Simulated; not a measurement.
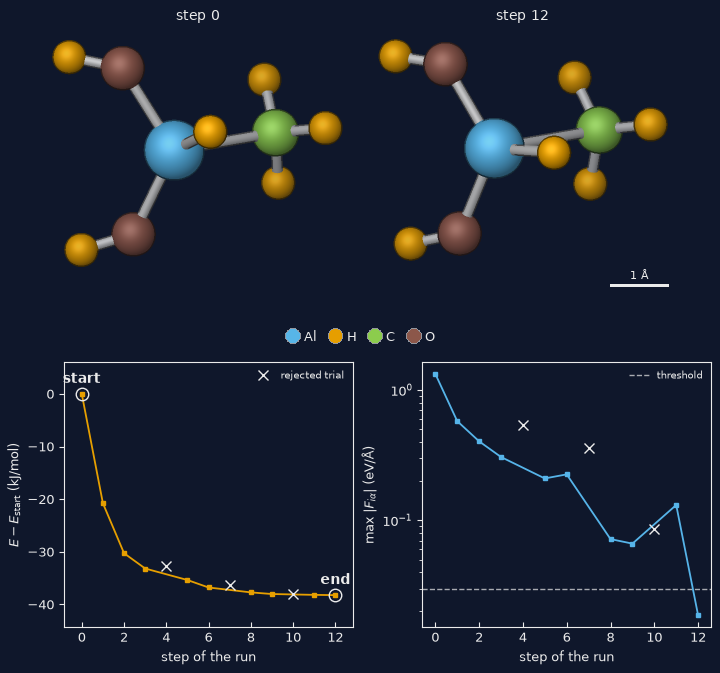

First and last geometry of a relaxation of CH$_{6}$AlO$_{2}$ (multiplicity 2), with the history of the run. Style: ball-and-stick. Shown at a tilt.

The run was meant to prepare an end point of a later path (reaction) calculation, from a guessed geometry; whether the relaxed structure still is that end point isn't judged here.

Computed with an electronic-structure code, UKS PBE0-D4/def2-SVP.

The input:
```yaml
crystal:
  periodic: [false, false, false]
  atoms:
    - { symbol: Al, position_ang: [-0.037051, -0.431515, 0.420694] }
    - { symbol: H, position_ang: [0.472396, -1.874124, 0.814458] }
    - { symbol: C, position_ang: [1.670644, 0.001809, -0.632206] }
    - { symbol: H, position_ang: [2.32367, -0.850959, -0.818555] }
    - { symbol: H, position_ang: [1.262212, 0.42411, -1.56135] }
    - { symbol: H, position_ang: [2.150874, 0.764397, -0.003506] }
    - { symbol: O, position_ang: [-1.423242, -0.034856, -0.50692] }
    - { symbol: H, position_ang: [-2.316609, 0.114885, -0.200838] }
    - { symbol: O, position_ang: [0.092161, -0.081155, 2.093182] }
    - { symbol: H, position_ang: [-0.515455, 0.319507, 2.714843] }
magnetization:
  spin_polarized: true
  initial_magnetization: 1
basis:
  gaussian: { orbitals: def2-SVP }
hamiltonian:
  xc: pbe0
  dispersion: d4
relax:
  f_tol: 0.03
  max_steps: 50
```

Run as
```bash
dft run input.yaml --threads 4 --pin off --max-ram 5120MiB --backend cpu --events-out ev --progress --plain --runs-dir out
```

What do the curves and the structures tell?

Answer. It converged. After 9 accepted moves (12 points after the start) the energy has fallen by 38.2 kJ/mol. The largest force component goes from 1.3 to 0.019 eV/Å. The line search rejected the trial steps at points 4, 7, 10 of the run, counted from 0. The largest move after the best rigid fit is that of H2, 0.52 Å. Largest moves by element: H 0.52 Å, Al 0.32 Å, O 0.24 Å, C 0.06 Å. Near-neighbour distances that change, for instance: Al1–C3 2.052 → 2.292 Å, Al1–H2 1.580 → 1.599 Å, C3–H5 1.099 → 1.095 Å. Bond angles that change, for instance: H2–Al1–O9 85.4° → 116.5°, Al1–C3–H6 102.5° → 91.1°, H2–Al1–O7 127.4° → 116.5°.

The PBE0-D4/def2-SVP relaxation behind this (10 atoms in its input) took 21 s of wall time on 4 threads of Arm Neoverse V1, with a peak memory of 0.24 GiB. The host was shared, so the time is rough. The program was a development build.
